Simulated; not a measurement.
**SiAs5: what a guessed cell relaxes into**

Where does this trial cell of SiAs5 go when cell and atoms are let free?

Program: an electronic-structure code. Level of theory: DFT PBE, scalar-relativistic, plane waves, PAW. These are calculated values, not measurements.

1 further run of the same task is left out (it didn't finish).

## (1) The starting structure

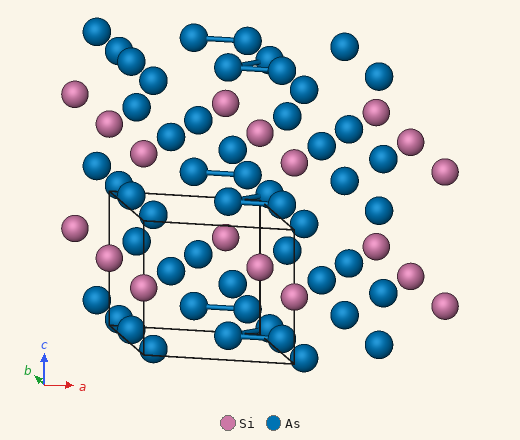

The starting structure, seen slightly off an axis (silicon pink, arsenic blue). 2×2×2 cells are drawn. Atoms on the faces are drawn again on the opposite ones.

Structure file:

```
CELL_PARAMETERS angstrom
5.86062 0.00000 0.00000
-2.93031 5.07545 0.00000
0.00000 0.00000 5.07313
ATOMIC_POSITIONS crystal
Si 0.00000 0.00000 0.50000
As 0.33333 0.66667 0.50000
As 0.11854 0.88146 0.00000
As 0.11854 0.23709 0.00000
As 0.76291 0.88146 0.00000
As 0.66667 0.33333 0.50000
```

The cell is invented: random cell by space group and Wyckoff sites (P-6m2, No. 187). The dimensions are guesses.

## (2) The guess as it stands, on a coarse mesh

The input, input.yaml:

```yaml
crystal:
  lattice:
    - [5.86062137, 0.0, 0.0]
    - [-2.93031069, 5.07544699, 0.0]
    - [0.0, 0.0, 5.07313334]
  atoms:
    - { symbol: Si, position: [0.0, 0.0, 0.5] }
    - { symbol: As, position: [0.33333333, 0.66666667, 0.5] }
    - { symbol: As, position: [0.11854271, 0.88145729, 0.0] }
    - { symbol: As, position: [0.11854271, 0.23708542, 0.0] }
    - { symbol: As, position: [0.76291458, 0.88145729, 0.0] }
    - { symbol: As, position: [0.66666667, 0.33333333, 0.5] }
basis:
  ecutwfc: 420
kpoints:
  mp_grid: { grid: [3, 3, 4] }
hamiltonian:
  xc: pbe
scf:
  occupations: { method: gaussian, width: 0.1 }
  lower_state_search: "off"
output:
  forces: true
  stress: true
  eigenvalues: true
```

Started as:

```bash
> dft run input.yaml --threads 1 --pin off --max-ram 2560MiB --backend cpu --events-out ev --progress --plain --runs-dir out
```

What it wrote, cut to the lines that bear on the results:

```text
Warning: RAYON_NUM_THREADS=1 ignored (pool sized by the plan → 1); use --threads N
[...]
Pseudopotentials: kind: paw
Pseudopotential: Si, paw, valence charge 4, recommended cutoff 420 eV (normal), Si.paw
Pseudopotential: As, paw, valence charge 15, recommended cutoff 420 eV (normal), As.paw
Functional definition: PBE
[...]
Crystal: 6 atoms, lattice volume = 150.902 Å³
Basis set: ecut = 420 eV, 2909 PW (Γ), exchange–correlation on 80×80×72 points (8 copies of the dense FFT grid, shifted against one another)
Bands: 48, of which v1, the nominal top of the filled ones, is band 40 counted from 1 (39 counted from 0)
Symmetry: 12 space group operations
Space group: P-6m2 (ITA 187), of the structure as read, at distance tolerance 5.3e-5 Å
[...]
SCF converged after 8 iterations
Free energy (F): -24908.751814 eV
[...]
E sigma→0 (E₀):  -24908.737838 eV
Entropy (-TS):   -0.027952 eV (-4.659 meV/atom)
Fermi energy:    7.266899 eV
[...]
--- Forces (eV/Å), atoms counted from 1 ---
  atom   1  Si    -0.00000000    -0.00000000     0.00000000
  atom   2  As    -0.00000000    -0.00000000     0.00000000
  atom   3  As     9.81509061    -5.66674520     0.00000000
  atom   4  As    -0.00000001    11.33349041     0.00000000
  atom   5  As    -9.81509061    -5.66674521     0.00000000
  atom   6  As     0.00000000     0.00000000     0.00000000
[...]
--- Stress (GPa, compression-positive) ---
       12.889789      -0.000000       0.000000
       -0.000000      12.889789       0.000000
        0.000000       0.000000       1.998627
  P = ⅓ Tr σ = 9.2594 GPa (92.594 kbar)
--- Band table (eV; the first three rows and the last of 9) ---
[...]
```

Wall time 5.2 s (1 thread of Arm Neoverse V2, shared host); peak memory 0.34 GiB.

Read-out: pressure 9.3 GPa, largest force 11.33 eV/Å, gap on this mesh none (metal). A guess like this is first relaxed loosely on the coarse mesh.

(Part 1 of 3 ends here.)
